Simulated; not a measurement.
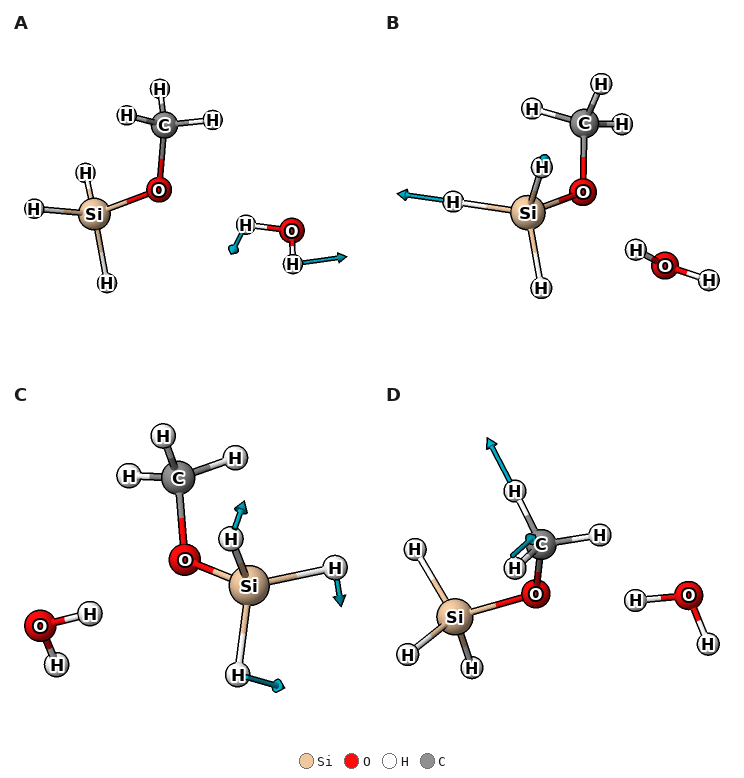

4 normal modes of one molecule or complex, as arrows. Harmonic vibrations computed with RKS PBE0-D4/def2-TZVP at a stationary point of the same level.

Match the panels to the wavenumbers 273 cm⁻¹, 938 cm⁻¹, 2219 cm⁻¹, 3090 cm⁻¹.

Answer. A: 273 cm⁻¹
B: 2219 cm⁻¹, Si–H stretching
C: 938 cm⁻¹, H–Si–H bending
D: 3090 cm⁻¹, out-of-phase stretching of 2 C–H bonds

The PBE0-D4/def2-TZVP vibrational analysis behind this (12 atoms in its input) took 94 s (wall time) on 4 threads of Arm Neoverse V2. The host was shared, so the time is rough. The program was a development build.
